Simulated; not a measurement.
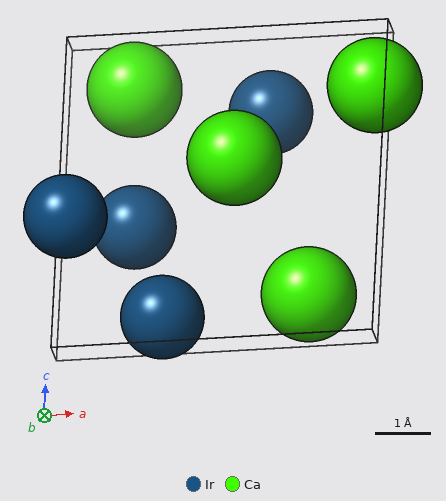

Starting frame of a dynamics run of an amorphous cell of composition CaIr (8 atoms in the cell). The picture is a spheres-only view of the simulation cell, seen from a free direction.

Method: DFT, PAW plane waves, PBE.

Input file:
```yaml
crystal:
  lattice:
    - [6.006589, -1.066031, -0.350701]
    - [-0.468636, 4.968355, 0.26501]
    - [0.726547, 0.483311, 5.674046]
  atoms:
    - { symbol: Ir, position: [0.228615, 0.653221, 0.401977] }
    - { symbol: Ir, position: [0.632119, 0.88302, 0.758333] }
    - { symbol: Ir, position: [0.336039, 0.370001, 0.093841] }
    - { symbol: Ir, position: [0.023398, 0.037798, 0.422616] }
    - { symbol: Ca, position: [0.962581, 0.348267, 0.80362] }
    - { symbol: Ca, position: [0.20192, 0.912685, 0.858351] }
    - { symbol: Ca, position: [0.535254, 0.382193, 0.596082] }
    - { symbol: Ca, position: [0.784252, 0.647186, 0.153186] }
kpoints:
  mp_grid: { grid: [3, 3, 3] }
magnetization:
  spin_polarized: false
scf:
  occupations: { method: fermi_dirac, width: 0.1 }
hamiltonian:
  pseudopotentials: { kind: paw }
  xc: pbe
basis:
  ecutwfc: 420
md:
  timestep: 1.5
  n_steps: 30
  ensemble: nvt_nose_hoover
  temperature: 100.0
  initial_velocities: maxwell_boltzmann
  seed: 883115
```

Command:
```bash
dft run input.yaml --threads 2 --pin off --max-ram 2560MiB --backend cpu --events-out ev --progress --plain --runs-dir out
```

> Predict how the run goes.

Over the second half the temperature averages 836 K (spread ±146 K). That is above the set 100 K, because the structure releases potential energy faster than the thermostat removes it. The potential energy still changes at the end, so equilibrium isn't shown. The potential energy in the second half lies on average 103 meV per atom below the first frame. In the second half of the run the atoms are, in the root-mean-square, this far from where they began (common drift taken out): Ca 0.17 Å, Ir 0.07 Å. The run lasts only 45 fs, too short to tell vibration from diffusion. The conserved quantity stays between −0.026 and 0.00013 meV per atom of its start. A straight-line fit has a slope that amounts to −0.03 meV per atom over 45 fs (under 0.1 % of the mean kinetic energy), and the ripple about it is under 0.1 % of the kinetic energy's fluctuation. With a drift under 2 % and a ripple under 7 %, the integration is accurate.

Along the run (each row but the first and the last is the mean over the interval that it begins):

```tsv
time (fs)	potential energy (meV/atom)	T (K)
0.0	0.0	100
7.5	-15.5	236
15.0	-37.6	424
22.5	-66.6	648
30.0	-99.5	848
37.5	-133.3	975
45.0	-153.3	1019
```

The paths of the atoms, magnified 2 times:

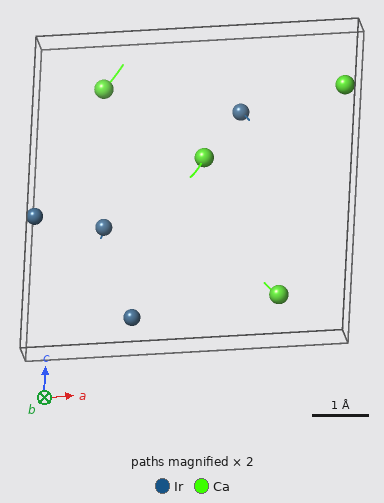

Limits of the set-up: the k-point mesh may be coarse for a cell with partly filled bands; the periodic images lie only 5.0 Å apart, so the values are limited by the cell's size.

Cost: the run behind this (8 atoms in its input) needed 4.2 min of wall time on 2 threads of Arm Neoverse N1, with a peak memory of 0.54 GiB. The host was shared, and the program was a development build.
